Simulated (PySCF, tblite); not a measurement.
# C₄H₄NO₂−: tautomers, part 2 of 3

tblite 0.8.0 and PySCF 2.14.0. Atoms count from 0. The steps go on from the part before.

### 10 Harmonic vibrations with GFN2-xTB

The job: settings as JSON, then the geometry in Å.

```
{"job": {"kind": "ir", "xc": "GFN2-xTB", "basis": "xTB"}, "charge": -1, "multiplicity": 1}
C     -1.102180    -1.001270     0.371301
C      0.153802    -0.253161    -0.005517
C      1.319065    -0.966690    -0.172842
N      2.273054    -1.618002    -0.301551
C      0.097362     1.123106    -0.172738
O     -0.887654     1.870026    -0.050689
O      1.317069     1.728101    -0.521835
H     -0.995260    -1.519700     1.330249
H     -1.370985    -1.749988    -0.381525
H     -1.912018    -0.277623     0.451882
H      1.118593     2.670542    -0.598663
```

The program printed:

```text
mode    cm-1     km/mol
  1     103.5      1.35
  2     118.6      5.44
  3     140.1      8.21
  4     230.0      0.00
  5     241.3      3.95
  6     429.6     27.99
  7     452.5    121.02
  8     488.2     13.31
  9     519.9      9.63
 10     584.1      3.35
 11     648.6    107.43
 12     735.3      3.25
 13     963.4     65.64
 14    1041.0    330.86
 15    1051.0      0.22
 16    1154.4      6.39
 17    1290.4     74.76
 18    1372.6     42.06
 19    1391.2     37.02
 20    1496.5      0.39
 21    1515.1      3.23
 22    1702.9   1008.69
 23    2306.4    660.93
 24    2900.4    117.83
 25    2931.8    114.95
 26    3015.7     28.23
 27    3511.4      7.64
ZPE 193.413  H(298)-E 215.551  G(298)-E 110.546 kJ/mol  S 352.19 J/(mol K)
```

Which atoms move in the most intense modes:

| cm⁻¹ | km/mol | atoms |
| --- | --- | --- |
| 452 | 121.0 | H10 86 % |
| 649 | 107.4 | C4 74 % |
| 1041 | 330.9 | C4 31 %, O6 15 %, C0 14 %, H9 10 % |
| 1290 | 74.8 | C1 66 %, C4 12 %, C0 11 % |
| 1703 | 1008.7 | C4 64 %, O5 18 %, C1 14 % |
| 2306 | 660.9 | C2 62 %, N3 35 % |
| 2900 | 117.8 | H7 47 %, H8 44 % |
| 2932 | 115.0 | H8 50 %, H7 46 % |

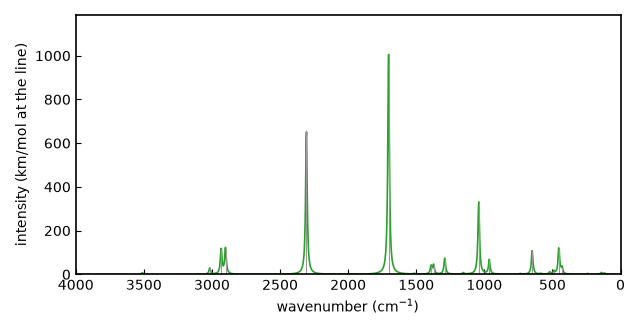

The infrared spectrum from these modes, unscaled. Lines are broadened to a width of 14 cm⁻¹ (Lorentzian).

### 11 Optimising the geometry at PBE0-D3(BJ)/ma-def2-SVP

This step treats C4H4NO2−, `C/C(C#N)=C(\[O-])O`.

Settings changed since step 10:

```diff
@@ -1,2 +1,2 @@
-{"job": {"kind": "ir", "xc": "GFN2-xTB", "basis": "xTB"}, "charge": -1, "multiplicity": 1}
+{"job": {"xc": "PBE0", "basis": "ma-def2-SVP", "d3": "d3bj", "grid": 1, "kind": "geom"}, "charge": -1, "multiplicity": 1}
 C     -1.102180    -1.001270     0.371301
```

The program printed:

```text
step   0  E = -359.43986456  max force = 0.025805
step   1  E = -359.44034958  max force = 0.007758
step   2  E = -359.44137969  max force = 0.003362
step   3  E = -359.44154880  max force = 0.005385
step   4  E = -359.44177153  max force = 0.003666
step   5  E = -359.44186971  max force = 0.000549
step   6  E = -359.44187781  max force = 0.000174
optimisation converged
```

It took 72 s on 1 thread of Arm Neoverse N1, shared host; peak memory 0.54 GiB.

The steps of the relaxation:

| step | energy from step 0 (eV) | largest force component (eV/Å) |
| --- | --- | --- |
| 0 | 0.0000 | 1.3269 |
| 1 | -0.0132 | 0.3989 |
| 2 | -0.0412 | 0.1729 |
| 3 | -0.0458 | 0.2769 |
| 4 | -0.0519 | 0.1885 |
| 5 | -0.0546 | 0.0282 |
| 6 | -0.0548 | 0.0089 |

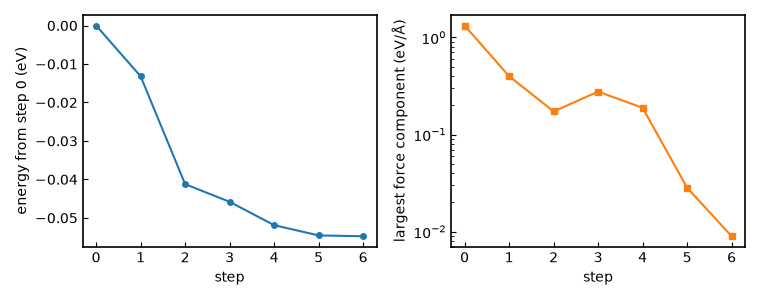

Energy and force, step by step.

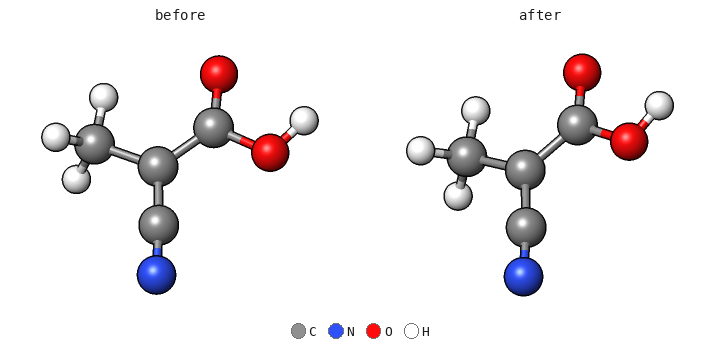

The geometry before (left) and after (right).

Distances of close pairs at the start and the end, largest changes first:

| bond | before (Å) | after (Å) | change (Å) |
| --- | --- | --- | --- |
| C1–C2 | 1.377 | 1.402 | +0.026 |
| C4–O6 | 1.406 | 1.381 | -0.025 |
| C1–C4 | 1.388 | 1.408 | +0.020 |
| C0–H7 | 1.095 | 1.107 | +0.012 |
| C2–N3 | 1.162 | 1.174 | +0.012 |
| C0–H8 | 1.095 | 1.107 | +0.011 |
| C0–H9 | 1.089 | 1.100 | +0.011 |
| C0–C1 | 1.510 | 1.504 | -0.006 |

The end geometry stands in the next job.

| at the end point | value |
| --- | --- |
| rotational constants (GHz, main isotopes) | 4.154, 2.293, 1.491 |

### 12 Harmonic vibrations (C4H4NO2−, C/C(C#N)=C(\[O-])O): PBE0-D3(BJ)/ma-def2-SVP

The job: settings as JSON, then the geometry in Å.

```
{"job": {"xc": "PBE0", "basis": "ma-def2-SVP", "d3": "d3bj", "grid": 2, "kind": "hessian"}, "charge": -1, "multiplicity": 1}
C     -1.121517    -1.037795     0.033713
C      0.160157    -0.252941    -0.018329
C      1.374316    -0.947768    -0.116146
N      2.350039    -1.595211    -0.199109
C      0.113069     1.153227     0.026506
O     -0.894390     1.873981     0.114558
O      1.337719     1.788184    -0.037364
H     -1.194456    -1.690830     0.924605
H     -1.262346    -1.687609    -0.850843
H     -1.961047    -0.327498     0.068435
H      1.096650     2.721839    -0.000119
```

The program printed:

```text
coarse grid: 10064 points
cycle   1  E = -359.1982952722  dE =  9.777e-01  |g| = 9.400e-01  |ddm| = 4.839e+00
cycle   2  E = -358.8043146393  dE =  3.940e-01  |g| = 1.698e+00  |ddm| = 1.062e+01
cycle   3  E = -359.3606988139  dE = -5.564e-01  |g| = 3.140e-01  |ddm| = 9.491e+00
cycle   4  E = -359.3820097216  dE = -2.131e-02  |g| = 7.177e-02  |ddm| = 5.873e-01
cycle   5  E = -359.3827780663  dE = -7.683e-04  |g| = 3.379e-02  |ddm| = 1.252e-01
cycle   6  E = -359.3830027585  dE = -2.247e-04  |g| = 1.290e-02  |ddm| = 6.524e-02
cycle   7  E = -359.3830372898  dE = -3.453e-05  |g| = 3.453e-03  |ddm| = 1.942e-02
cycle   8  E = -359.3830398507  dE = -2.561e-06  |g| = 9.452e-04  |ddm| = 1.002e-02
final grid: 99728 points
cycle   9  E = -359.4418979798  dE = -1.163e-05  |g| = 1.089e-02  |ddm| = 1.093e-01
cycle  10  E = -359.4418523542  dE =  4.563e-05  |g| = 1.842e-02  |ddm| = 5.020e-02
cycle  11  E = -359.4419219008  dE = -6.955e-05  |g| = 2.145e-03  |ddm| = 3.681e-02
cycle  12  E = -359.4419228137  dE = -9.129e-07  |g| = 3.348e-04  |ddm| = 3.835e-03
cycle  13  E = -359.4419228333  dE = -1.955e-08  |g| = 1.468e-04  |ddm| = 7.109e-04
cycle  14  E = -359.4419228366  dE = -3.294e-09  |g| = 8.930e-05  |ddm| = 2.675e-04
cycle  15  E = -359.4419228384  dE = -1.789e-09  |g| = 1.232e-05  |ddm| = 1.145e-04
cycle  16  E = -359.4419228384  dE = -2.922e-11  |g| = 4.188e-06  |ddm| = 3.047e-05
converged SCF energy = -359.4419228384

mode    cm-1
  1      87.1
  2     122.9
  3     161.9
  4     217.8
  5     269.4
  6     462.6
  7     472.4
  8     540.2
  9     588.1
 10     639.2
 11     741.1
 12     769.1
 13     967.3
 14    1050.1
 15    1105.2
 16    1244.1
 17    1317.1
 18    1362.6
 19    1436.8
 20    1458.3
 21    1477.6
 22    1737.1
 23    2272.2
 24    2993.6
 25    3044.0
 26    3142.0
 27    3856.6
ZPE 200.593  H(298)-E 222.067  G(298)-E 118.191 kJ/mol  S 348.40 J/(mol K)
```

Wall time 8.1 min (1 thread of Arm Neoverse N1, shared host); peak memory 2.1 GiB.

Zero-point energy 200.59 kJ/mol (xTB gave 193.41).

### 13 Single point (C₄H₄NO₂−, C/C(C#N)=C(\[O-])O): wB97X-D3(BJ)/ma-def2-SVP

Geometry: PBE0-D3(BJ)/ma-def2-SVP.

Settings changed since step 12:

```diff
@@ -1,2 +1,2 @@
-{"job": {"xc": "PBE0", "basis": "ma-def2-SVP", "d3": "d3bj", "grid": 2, "kind": "hessian"}, "charge": -1, "multiplicity": 1}
+{"job": {"kind": "sp", "xc": "wB97X", "basis": "ma-def2-SVP", "d3": "d3bj", "grid": 2}, "charge": -1, "multiplicity": 1}
 C     -1.121517    -1.037795     0.033713
```

The program printed:

```text
coarse grid: 10064 points
cycle   1  E = -359.6812106933  dE =  1.126e+00  |g| = 9.865e-01  |ddm| = 4.637e+00
cycle   2  E = -359.5851504109  dE =  9.606e-02  |g| = 1.278e+00  |ddm| = 3.789e+00
cycle   3  E = -359.8844607663  dE = -2.993e-01  |g| = 1.424e-01  |ddm| = 2.396e+00
cycle   4  E = -359.8882629033  dE = -3.802e-03  |g| = 6.190e-02  |ddm| = 2.798e-01
cycle   5  E = -359.8890483373  dE = -7.854e-04  |g| = 1.461e-02  |ddm| = 1.005e-01
cycle   6  E = -359.8890992482  dE = -5.091e-05  |g| = 5.942e-03  |ddm| = 4.439e-02
cycle   7  E = -359.8891086246  dE = -9.376e-06  |g| = 2.361e-03  |ddm| = 1.469e-02
final grid: 99728 points
cycle   8  E = -359.9470806863  dE = -1.839e-05  |g| = 7.310e-03  |ddm| = 7.998e-02
cycle   9  E = -359.9470766722  dE =  4.014e-06  |g| = 8.965e-03  |ddm| = 2.232e-02
cycle  10  E = -359.9470910984  dE = -1.443e-05  |g| = 6.084e-04  |ddm| = 1.396e-02
cycle  11  E = -359.9470911827  dE = -8.431e-08  |g| = 2.951e-04  |ddm| = 1.210e-03
cycle  12  E = -359.9470912189  dE = -3.613e-08  |g| = 7.204e-05  |ddm| = 1.276e-03
cycle  13  E = -359.9470912228  dE = -3.947e-09  |g| = 3.768e-05  |ddm| = 4.111e-04
converged SCF energy = -359.9470912228
```

Wall time 10 s (1 thread of Arm Neoverse N1, shared host); peak memory 0.59 GiB.

### 14 Single point (C₄H₄NO₂−, C/C(C#N)=C(\[O-])O): wB97X-D3(BJ)/ma-def2-SVP in 1,4-dioxane

Geometry: PBE0-D3(BJ)/ma-def2-SVP.

Settings changed since step 13:

```diff
@@ -1,2 +1,2 @@
-{"job": {"kind": "sp", "xc": "wB97X", "basis": "ma-def2-SVP", "d3": "d3bj", "grid": 2}, "charge": -1, "multiplicity": 1}
+{"job": {"kind": "sp", "xc": "wB97X", "basis": "ma-def2-SVP", "d3": "d3bj", "grid": 2, "solvent": "1,4-dioxane"}, "charge": -1, "multiplicity": 1}
 C     -1.121517    -1.037795     0.033713
```

The program printed:

```text
final grid: 99728 points
cycle   1  E = -359.9961649111  dE = -4.929e-04  |g| = 1.634e-02  |ddm| = 4.975e-01
cycle   2  E = -359.9961786495  dE = -1.374e-05  |g| = 1.703e-02  |ddm| = 1.158e-01
cycle   3  E = -359.9962379990  dE = -5.935e-05  |g| = 3.687e-03  |ddm| = 2.766e-02
cycle   4  E = -359.9962420485  dE = -4.049e-06  |g| = 9.954e-04  |ddm| = 2.065e-02
cycle   5  E = -359.9962426012  dE = -5.527e-07  |g| = 3.313e-04  |ddm| = 1.106e-02
cycle   6  E = -359.9962426398  dE = -3.856e-08  |g| = 9.883e-05  |ddm| = 1.529e-03
cycle   7  E = -359.9962426455  dE = -5.781e-09  |g| = 4.365e-05  |ddm| = 8.126e-04
converged SCF energy = -359.9962426455
```

Run time: 9.5 s. Hardware: 1 thread of Arm Neoverse N1, shared host; peak memory 0.65 GiB.

### 15 Single point (C4H4NO2−, C/C(C#N)=C(\[O-])O): wB97X-D3(BJ)/ma-def2-SVP in cyclohexane

Geometry: PBE0-D3(BJ)/ma-def2-SVP.

Settings changed since step 14:

```diff
@@ -1,2 +1,2 @@
-{"job": {"kind": "sp", "xc": "wB97X", "basis": "ma-def2-SVP", "d3": "d3bj", "grid": 2, "solvent": "1,4-dioxane"}, "charge": -1, "multiplicity": 1}
+{"job": {"kind": "sp", "xc": "wB97X", "basis": "ma-def2-SVP", "d3": "d3bj", "grid": 2, "solvent": "cyclohexane"}, "charge": -1, "multiplicity": 1}
 C     -1.121517    -1.037795     0.033713
```

The program printed:

```text
final grid: 99728 points
cycle   1  E = -359.9921426436  dE = -4.073e-04  |g| = 1.494e-02  |ddm| = 4.592e-01
cycle   2  E = -359.9921527101  dE = -1.007e-05  |g| = 1.569e-02  |ddm| = 1.069e-01
cycle   3  E = -359.9922029737  dE = -5.026e-05  |g| = 3.348e-03  |ddm| = 2.556e-02
cycle   4  E = -359.9922062739  dE = -3.300e-06  |g| = 8.994e-04  |ddm| = 1.894e-02
cycle   5  E = -359.9922067225  dE = -4.485e-07  |g| = 2.997e-04  |ddm| = 1.034e-02
cycle   6  E = -359.9922067539  dE = -3.142e-08  |g| = 8.917e-05  |ddm| = 1.447e-03
cycle   7  E = -359.9922067585  dE = -4.614e-09  |g| = 3.922e-05  |ddm| = 7.369e-04
converged SCF energy = -359.9922067585
```

Wall time 9.5 s (1 thread of Arm Neoverse N1, shared host); peak memory 0.65 GiB.

### 16 Tautomers: wB97X-D3(BJ)/ma-def2-SVP

This step combines the energies above: geometries from PBE0-D3(BJ)/ma-def2-SVP, zero-point and thermal terms from PBE0-D3(BJ)/ma-def2-SVP.

The job: settings as JSON, then the geometry in Å.

```
{"job": {"kind": "ta", "tautomers": ["CC(C#N)=C([O-])O"], "geom": {"xc": "PBE0", "basis": "ma-def2-SVP", "d3": "d3bj", "grid": 1}, "hess": 1, "level": {"xc": "wB97X", "basis": "ma-def2-SVP", "d3": "d3bj", "solvents": ["1,4-dioxane", "cyclohexane"]}}, "charge": -1, "multiplicity": 1}
C     -1.217465    -0.261771    -0.270988
C      0.073793     0.331813     0.284921
C      0.601695     1.352569    -0.604126
N      1.000226     2.171326    -1.325732
C      1.179374    -0.802305     0.555638
O      1.854763    -0.612845     1.577425
O      1.193303    -1.714381    -0.283317
H     -0.986050    -0.838733    -1.177387
H     -1.968750     0.510813    -0.503262
H     -1.644165    -0.960621     0.464184
H     -0.099836     0.820871     1.256870
```

Output (the driver's rows laid out field by field):

```text
tautomers, wB97X-D3(BJ)/ma-def2-SVP // PBE0-D3(BJ)/ma-def2-SVP

row 1
  formula                 C4H4NO2
  charge                  -1
  multiplicity            1
  smiles                  C[C@H](C#N)C(=O)[O-]
  kept                    yes
  pieces                  1
  point_group             C1
  electronic              0.0
  enthalpy                0.0
  free_energy             0.0
  solution                1,4-dioxane 0.0, cyclohexane 0.0
  share_gas               1.0
  share_solution          1,4-dioxane 1.0, cyclohexane 1.0

row 2
  formula                 C4H4NO2
  charge                  -1
  multiplicity            1
  smiles                  C/C(C#N)=C(\[O-])O
  kept                    yes
  pieces                  1
  point_group             C1
  electronic              33.11
  enthalpy                33.58
  free_energy             34.06
  solution                1,4-dioxane 40.63, cyclohexane 39.99
  share_gas               1.079e-06
  share_solution          1,4-dioxane 7.62e-08, cyclohexane 9.864e-08
```

It took 19 min on 1 thread of Arm Neoverse N1, shared host; peak memory 0.65 GiB.

Energies above the first form (kJ/mol, gas phase, 298 K for the thermal columns):

| no. | tautomer | electronic | enthalpy | free energy |
| --- | --- | --- | --- | --- |
| form 0 | C[C@H](C#N)C(=O)[O-] | 0.0 | 0.0 | 0.0 |
| form 1 | C/C(C#N)=C(\[O-])O | 33.1 | 33.6 | 34.1 |

Free energies in a continuum (kJ/mol, same sign): 1,4-dioxane: form 0 0.0, form 1 40.6; cyclohexane: form 0 0.0, form 1 40.0.

Shares at 298 K in the gas phase: 0: 100 %, 1: 0 %.

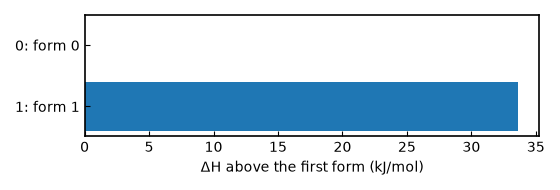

Energies above the first form, as enthalpies.

### 17 Single point (C₄H₄NO₂−): CAM-B3LYP/6-31G*

Geometry: PBE0-D3(BJ)/ma-def2-SVP.

The job: settings as JSON, then the geometry in Å.

```
{"job": {"kind": "sp", "xc": "CAM-B3LYP", "basis": "6-31G*", "grid": 2, "scf": {"guess": "atom"}}, "charge": -1, "multiplicity": 1}
C     -1.217465    -0.261771    -0.270988
C      0.073793     0.331813     0.284921
C      0.601695     1.352569    -0.604126
N      1.000226     2.171326    -1.325732
C      1.179374    -0.802305     0.555638
O      1.854763    -0.612845     1.577425
O      1.193303    -1.714381    -0.283317
H     -0.986050    -0.838733    -1.177387
H     -1.968750     0.510813    -0.503262
H     -1.644165    -0.960621     0.464184
H     -0.099836     0.820871     1.256870
```

The program printed:

```text
final grid: 99728 points
cycle   1  E = -359.5474361858  dE =  1.852e+00  |g| = 1.325e+00  |ddm| = 3.606e+00
cycle   2  E = -359.3282584332  dE =  2.192e-01  |g| = 1.740e+00  |ddm| = 2.846e+00
cycle   3  E = -359.8877545081  dE = -5.595e-01  |g| = 2.903e-01  |ddm| = 1.711e+00
cycle   4  E = -359.9064156315  dE = -1.866e-02  |g| = 8.656e-02  |ddm| = 2.982e-01
cycle   5  E = -359.9078128144  dE = -1.397e-03  |g| = 3.165e-02  |ddm| = 8.481e-02
cycle   6  E = -359.9080167928  dE = -2.040e-04  |g| = 6.258e-03  |ddm| = 3.036e-02
cycle   7  E = -359.9080261823  dE = -9.389e-06  |g| = 1.774e-03  |ddm| = 6.729e-03
cycle   8  E = -359.9080270841  dE = -9.019e-07  |g| = 5.520e-04  |ddm| = 3.141e-03
cycle   9  E = -359.9080271352  dE = -5.104e-08  |g| = 3.724e-04  |ddm| = 8.462e-04
cycle  10  E = -359.9080271629  dE = -2.769e-08  |g| = 6.218e-05  |ddm| = 3.513e-04
cycle  11  E = -359.9080271641  dE = -1.226e-09  |g| = 2.026e-05  |ddm| = 1.004e-04
converged SCF energy = -359.9080271641
```

It took 8.5 s on 1 thread of Arm Neoverse N1, shared host; peak memory 0.57 GiB.

### 18 Single point (C₄H₄NO₂−): CAM-B3LYP/6-31G* in toluene

Geometry: PBE0-D3(BJ)/ma-def2-SVP.

Settings changed since step 17:

```diff
@@ -1,2 +1,2 @@
-{"job": {"kind": "sp", "xc": "CAM-B3LYP", "basis": "6-31G*", "grid": 2, "scf": {"guess": "atom"}}, "charge": -1, "multiplicity": 1}
+{"job": {"kind": "sp", "xc": "CAM-B3LYP", "basis": "6-31G*", "grid": 2, "solvent": "toluene", "scf": {"guess": "atom"}}, "charge": -1, "multiplicity": 1}
 C     -1.217465    -0.261771    -0.270988
```

The program printed:

```text
final grid: 99728 points
cycle   1  E = -359.6129156128  dE =  1.786e+00  |g| = 1.314e+00  |ddm| = 3.606e+00
cycle   2  E = -359.4312007948  dE =  1.817e-01  |g| = 1.672e+00  |ddm| = 2.622e+00
cycle   3  E = -359.9463292319  dE = -5.151e-01  |g| = 2.604e-01  |ddm| = 1.535e+00
cycle   4  E = -359.9614793697  dE = -1.515e-02  |g| = 7.748e-02  |ddm| = 2.651e-01
cycle   5  E = -359.9626089822  dE = -1.130e-03  |g| = 2.784e-02  |ddm| = 7.587e-02
cycle   6  E = -359.9627664133  dE = -1.574e-04  |g| = 5.750e-03  |ddm| = 2.609e-02
cycle   7  E = -359.9627742815  dE = -7.868e-06  |g| = 1.622e-03  |ddm| = 5.876e-03
cycle   8  E = -359.9627750301  dE = -7.487e-07  |g| = 4.601e-04  |ddm| = 2.642e-03
cycle   9  E = -359.9627750664  dE = -3.622e-08  |g| = 3.089e-04  |ddm| = 6.818e-04
cycle  10  E = -359.9627750851  dE = -1.878e-08  |g| = 5.363e-05  |ddm| = 2.769e-04
cycle  11  E = -359.9627750860  dE = -8.849e-10  |g| = 1.767e-05  |ddm| = 8.191e-05
converged SCF energy = -359.9627750860
```

It took 9 s on 1 thread of Arm Neoverse N1, shared host; peak memory 0.62 GiB.

### 19 Single point (C₄H₄NO₂−, C/C(C#N)=C(\[O-])O): CAM-B3LYP/6-31G*

Geometry: PBE0-D3(BJ)/ma-def2-SVP.

The job: settings as JSON, then the geometry in Å.

```
{"job": {"kind": "sp", "xc": "CAM-B3LYP", "basis": "6-31G*", "grid": 2, "scf": {"guess": "atom"}}, "charge": -1, "multiplicity": 1}
C     -1.121517    -1.037795     0.033713
C      0.160157    -0.252941    -0.018329
C      1.374316    -0.947768    -0.116146
N      2.350039    -1.595211    -0.199109
C      0.113069     1.153227     0.026506
O     -0.894390     1.873981     0.114558
O      1.337719     1.788184    -0.037364
H     -1.194456    -1.690830     0.924605
H     -1.262346    -1.687609    -0.850843
H     -1.961047    -0.327498     0.068435
H      1.096650     2.721839    -0.000119
```

The program printed:

```text
final grid: 99728 points
cycle   1  E = -359.5632392790  dE =  1.951e+00  |g| = 1.243e+00  |ddm| = 3.661e+00
cycle   2  E = -359.4583766403  dE =  1.049e-01  |g| = 1.496e+00  |ddm| = 2.966e+00
cycle   3  E = -359.8713629768  dE = -4.130e-01  |g| = 3.157e-01  |ddm| = 1.786e+00
cycle   4  E = -359.8937981553  dE = -2.244e-02  |g| = 7.025e-02  |ddm| = 3.454e-01
cycle   5  E = -359.8947115032  dE = -9.133e-04  |g| = 2.508e-02  |ddm| = 8.161e-02
cycle   6  E = -359.8948328509  dE = -1.213e-04  |g| = 9.151e-03  |ddm| = 2.846e-02
cycle   7  E = -359.8948499229  dE = -1.707e-05  |g| = 2.581e-03  |ddm| = 9.008e-03
cycle   8  E = -359.8948513472  dE = -1.424e-06  |g| = 9.603e-04  |ddm| = 3.557e-03
cycle   9  E = -359.8948515991  dE = -2.519e-07  |g| = 2.433e-04  |ddm| = 1.271e-03
cycle  10  E = -359.8948516283  dE = -2.911e-08  |g| = 7.246e-05  |ddm| = 5.016e-04
cycle  11  E = -359.8948516311  dE = -2.893e-09  |g| = 3.987e-05  |ddm| = 1.929e-04
converged SCF energy = -359.8948516311
```

Run time: 8.1 s. Hardware: 1 thread of Arm Neoverse N1, shared host; peak memory 0.57 GiB.

### 20 Single point (C4H4NO2−, C/C(C#N)=C(\[O-])O): CAM-B3LYP/6-31G* in toluene

Geometry: PBE0-D3(BJ)/ma-def2-SVP.

Settings changed since step 19:

```diff
@@ -1,2 +1,2 @@
-{"job": {"kind": "sp", "xc": "CAM-B3LYP", "basis": "6-31G*", "grid": 2, "scf": {"guess": "atom"}}, "charge": -1, "multiplicity": 1}
+{"job": {"kind": "sp", "xc": "CAM-B3LYP", "basis": "6-31G*", "grid": 2, "solvent": "toluene", "scf": {"guess": "atom"}}, "charge": -1, "multiplicity": 1}
 C     -1.121517    -1.037795     0.033713
```

The program printed:

```text
final grid: 99728 points
cycle   1  E = -359.6260814499  dE =  1.889e+00  |g| = 1.233e+00  |ddm| = 3.660e+00
cycle   2  E = -359.5418915902  dE =  8.419e-02  |g| = 1.449e+00  |ddm| = 2.848e+00
cycle   3  E = -359.9294949475  dE = -3.876e-01  |g| = 2.795e-01  |ddm| = 1.678e+00
cycle   4  E = -359.9471624522  dE = -1.767e-02  |g| = 6.467e-02  |ddm| = 3.057e-01
cycle   5  E = -359.9479481404  dE = -7.857e-04  |g| = 2.194e-02  |ddm| = 7.329e-02
cycle   6  E = -359.9480440756  dE = -9.594e-05  |g| = 7.575e-03  |ddm| = 2.474e-02
cycle   7  E = -359.9480559103  dE = -1.183e-05  |g| = 2.304e-03  |ddm| = 7.744e-03
cycle   8  E = -359.9480570675  dE = -1.157e-06  |g| = 8.582e-04  |ddm| = 3.120e-03
cycle   9  E = -359.9480572659  dE = -1.984e-07  |g| = 2.407e-04  |ddm| = 1.153e-03
cycle  10  E = -359.9480572921  dE = -2.624e-08  |g| = 6.398e-05  |ddm| = 4.608e-04
cycle  11  E = -359.9480572947  dE = -2.548e-09  |g| = 3.377e-05  |ddm| = 1.772e-04
converged SCF energy = -359.9480572947
```

Wall time 8.7 s (1 thread of Arm Neoverse N1, shared host); peak memory 0.62 GiB.

(Part 2 of 3 ends here.)
